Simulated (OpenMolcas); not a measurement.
# CH6BO− ([B(OMe)H3]-) at SVWN5/pc-0 (RICD fitting)

What is the electrostatic solvation energy at fixed shape (C-PCM, cyclohexane) of CH6BO− ([B(OMe)H3]-) at SVWN5/pc-0 (RICD fitting)? 

Program for the calculation: OpenMolcas 26.06.

5 further runs of the same task are left out: 1 that didn't finish, 4 set aside as unsound or not needed.

## Step 1: The system as given

CH6BO− has 9 atoms, charge -1, and is taken as a singlet. SMILES: `[H][B-]([H])([H])OC`. The shape is that of a GFN2-xTB optimisation.

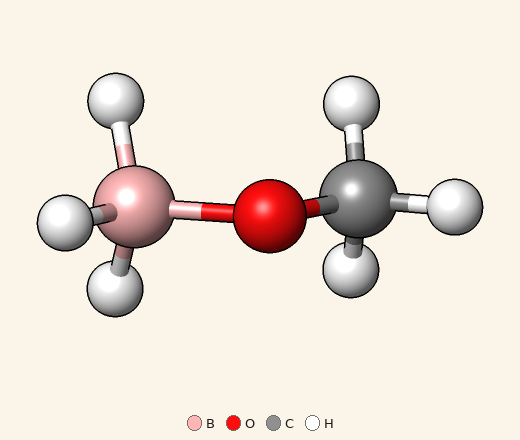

The structure, seen from a chosen angle (boron pink, oxygen red, carbon grey, hydrogen white).

## Step 2: Energy and gradient at SVWN5/pc-0 (RICD fitting)

mol.input reads:

```
&GATEWAY
Coord
9
angstrom
B       -0.386150       0.614300      -0.974770
O       -0.355250       0.555070       0.544390
C        0.327350      -0.522760       1.024140
H       -0.106050      -1.489310       0.690250
H        0.310150      -0.511210       2.129510
H        1.391020      -0.534720       0.703660
H        0.764650       0.670900      -1.420030
H       -1.008470       1.611420      -1.270020
H       -0.937270      -0.393690      -1.427130
Basis=pc-0
Group=NoSym
RICD
aCD
&SEWARD
&SCF
Charge=-1
KSDFT=SVWN5
PrOrbitals=1 1
&ALASKA
```

Run with:

```console
$ export MOLCAS_MEM=1860
$ pymolcas mol.input > mol.log
```

The program printed:

```text
--- Start Module: gateway ---
[...]
--- Stop Module: gateway /rc=_RC_ALL_IS_WELL_ ---
[...]
      Basis functions           39
[...]
--- Start Module: scf ---
[...]
       Convergence after  17 Iterations
[...]
::    Total KS-DFT energy                            -140.1972038250
[...]
      Total spin, S                                     0.0000000000
[...]
      Total electronic charge=   26.000000
      Total            charge=   -1.000000
[...]
      Dipole Moment (debye):
      Origin of the operator (angstrom)=   -0.1240    0.1935    0.2146
                   X=  1.2770E+00               Y= -2.0424E+00               Z=  4.2992E+00           Total=  4.9280E+00
      Center of Charge (angstrom)
[...]
--- Stop Module: scf /rc=_RC_ALL_IS_WELL_ ---
[...]
--- Start Module: alaska ---
[...]
 *              Molecular gradients               *
 **************************************************
  Irreducible representation: a
 ------------------------------------------------------------------------------------------
                              X                       Y                       Z
 ------------------------------------------------------------------------------------------
  B1                1.59525928935159E-04   -3.12433805601024E-04   -3.05190913834439E-02
  O2                1.55067974097891E-02   -2.46119309131583E-02    2.61698770770549E-02
  C3               -5.90794172317377E-03    9.16017521465395E-03   -1.36617095623297E-02
  H4                3.94819755846343E-03    1.41268039197784E-02    4.86841595921284E-03
  H5               -8.97753581610441E-04    1.56701626482497E-03   -1.19841283727582E-02
  H6               -1.43531941555226E-02    2.40446256052990E-03    4.67752321838422E-03
  H7               -8.99780629569147E-03    4.10478451834506E-04    6.56241306509942E-03
  H8                6.99018557908526E-03   -1.11697111112248E-02    7.18960890698706E-03
[...]
--- Stop Module: alaska /rc=_RC_ALL_IS_WELL_ ---
[...]
```

Run time: 4.5 s. Hardware: 1 thread of Arm Neoverse V2, shared host.

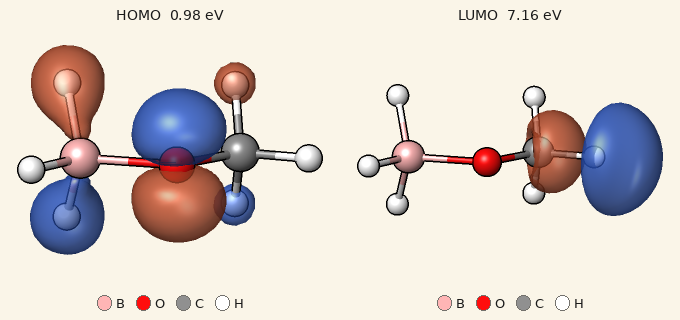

Frontier orbitals of this run, surfaces at ±0.2 Å^-3/2.

## Step 3: Energy and gradient at SVWN5/pc-0 (RICD fitting, C-PCM cyclohexane)

mol.input reads:

```
&GATEWAY
 Coord
 9
 angstrom
 B       -0.386150       0.614300      -0.974770
 O       -0.355250       0.555070       0.544390
 C        0.327350      -0.522760       1.024140
 H       -0.106050      -1.489310       0.690250
 H        0.310150      -0.511210       2.129510
 H        1.391020      -0.534720       0.703660
 H        0.764650       0.670900      -1.420030
 H       -1.008470       1.611420      -1.270020
 H       -0.937270      -0.393690      -1.427130
 Basis=pc-0
 Group=NoSym
 RICD
 aCD
 RF-Input
 PCM-Model
 Solvent=cyclohexane
 Conductor
 End of RF-Input

&SEWARD

&SCF
 Charge=-1
 KSDFT=SVWN5
 PrOrbitals=1 1

&ALASKA
```

Run with:

```console
$ export MOLCAS_MEM=1860
$ pymolcas mol.input > mol.log
```

The program printed:

```text
--- Start Module: gateway ---
[...]
--- Stop Module: gateway /rc=_RC_ALL_IS_WELL_ ---
[...]
      Basis functions           39
[...]
--- Start Module: scf ---
[...]
       Convergence after  15 Iterations
[...]
::    Total KS-DFT energy                            -140.2500915753
[...]
      Total spin, S                                     0.0000000000
[...]
      Total electronic charge=   26.000000
      Total            charge=   -1.000000
[...]
      Dipole Moment (debye):
      Origin of the operator (angstrom)=   -0.1240    0.1935    0.2146
                   X=  1.4703E+00               Y= -2.3470E+00               Z=  4.5796E+00           Total=  5.3519E+00
      Center of Charge (angstrom)
[...]
--- Stop Module: scf /rc=_RC_ALL_IS_WELL_ ---
[...]
--- Start Module: alaska ---
[...]
 *              Molecular gradients               *
 **************************************************
  Irreducible representation: a
 ------------------------------------------------------------------------------------------
                              X                       Y                       Z
 ------------------------------------------------------------------------------------------
  B1               -2.41507977075537E-04    4.65880614186495E-04   -3.26119870593482E-02
  O2                1.84332215223506E-02   -2.92228848948826E-02    3.12977175737492E-02
  C3               -1.00430140453649E-02    1.57702660820638E-02   -1.71363172345584E-02
  H4                3.73636210388373E-03    1.24830359984047E-02    4.29038673340687E-03
  H5               -9.66147613023854E-04    1.64694412186003E-03   -1.01076916485878E-02
  H6               -1.27784024977164E-02    1.90565613846766E-03    4.12408330336445E-03
  H7               -7.52225296967257E-03    4.18274608679936E-04    6.49664834489716E-03
  H8                6.54742842513611E-03   -1.04676662312626E-02    7.09180375673357E-03
[...]
--- Stop Module: alaska /rc=_RC_ALL_IS_WELL_ ---
[...]
```

Wall time 5.4 s (1 thread of Arm Neoverse V2, shared host).

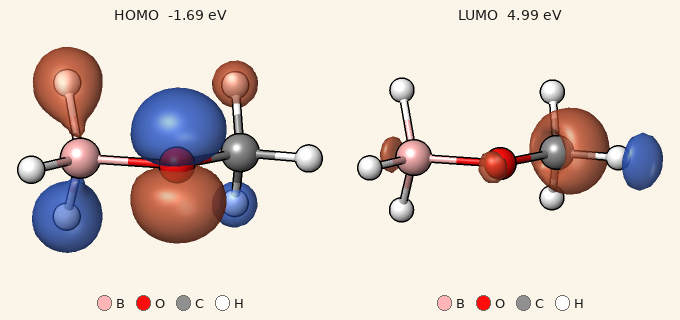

Frontier orbitals of this run, surfaces at ±0.2 Å^-3/2.

## Step 4: Outcome

At SVWN5/pc-0 (RICD fitting):

| quantity | value |
| --- | --- |
| gas phase: total energy | -140.19720 Eh |
| gas phase: HOMO energy | 0.98 eV |
| gas phase: LUMO energy | 7.16 eV |
| gas phase: HOMO–LUMO gap (to an unbound level, set by the basis) | 6.18 eV |
| gas phase: largest force on an atom | 2.012 eV/Å |
| C-PCM, cyclohexane: total energy | -140.25009 Eh |
| C-PCM, cyclohexane: HOMO energy | -1.69 eV |
| C-PCM, cyclohexane: LUMO energy | 4.99 eV |
| C-PCM, cyclohexane: HOMO–LUMO gap (to an unbound level, set by the basis) | 6.68 eV |
| C-PCM, cyclohexane: largest force on an atom | 2.397 eV/Å |
| energy change from gas to solvent at fixed shape | -1.439 eV |

**Reading.** The solvent model (C-PCM, cyclohexane) lowers the energy by 1.44 eV (−33 kcal/mol) at the same shape. It holds the electrostatic part alone, without cavity or dispersion terms. The largest force (C-PCM, cyclohexane) is 2.40 eV/Å: the shape isn't a stationary point for this species at this level. The largest force (gas phase) is 2.01 eV/Å: the shape isn't a stationary point for this species at this level. The HOMO (gas phase) lies at positive energy, 0.98 eV, as semi-local functionals often give for anions; only total energies tell whether the electron is bound. Mulliken charges (C-PCM, cyclohexane) run from -0.41 on O2 to +0.17 on H5.
